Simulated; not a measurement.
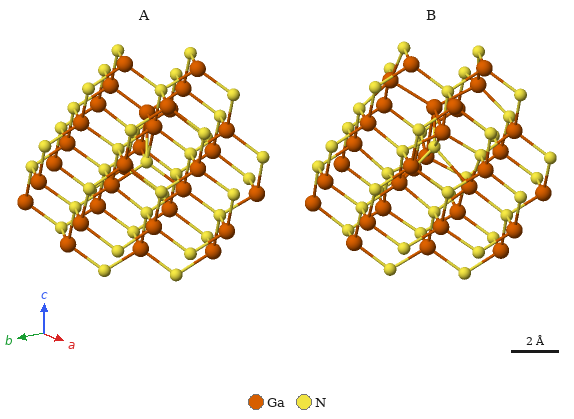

Two geometries of a defect cell of composition Ga₃₃N₃₂, drawn at one scale. One is the start of a relaxation, the other its converged end. A ball-and-stick model of the atoms within 5.8 Å of the atom that moves most (axes of the cell of the calculation (origin shifted)), seen from a free direction.

All numbers below come from DFT, PBEsol, PAW, plane waves. (plane-wave cutoff 420 eV; k-point mesh 1 × 1 × 1; mesh shifted by (0.25, 0.25, 0.25); collinear spin; atoms relaxed in a fixed cell; force threshold 0.03 eV/Å; at most 80 steps)

### Which geometry has the lower energy?

Structure B is the relaxed one. Over 7 geometry steps the energy falls by 10.225 eV per cell of the calculation. Largest force component: 7 eV/Å at the start, 0.0081 eV/Å at the end. The atom that moves furthest is an N atom (0.68 Å along +c). By element the largest moves are N 0.68 Å, Ga 0.46 Å. The cell doesn't change. Some distances before and after: Ga–Ga 1.909 → 2.533 Å, Ga–Ga 1.949 → 2.527 Å, Ga–N 2.227 → 1.779 Å, Ga–N 1.898 → 2.278 Å. Bond angles that change, for instance: Ga–N–Ga 109.3° → 173.5°, N–Ga–N 178.3° → 134.1°, N–Ga–N 178.5° → 134.8°. Cost: 18 s on 1 × NVIDIA GB300 Max-Q with 8 threads of Arm Neoverse-V2, peak memory 2 GiB.
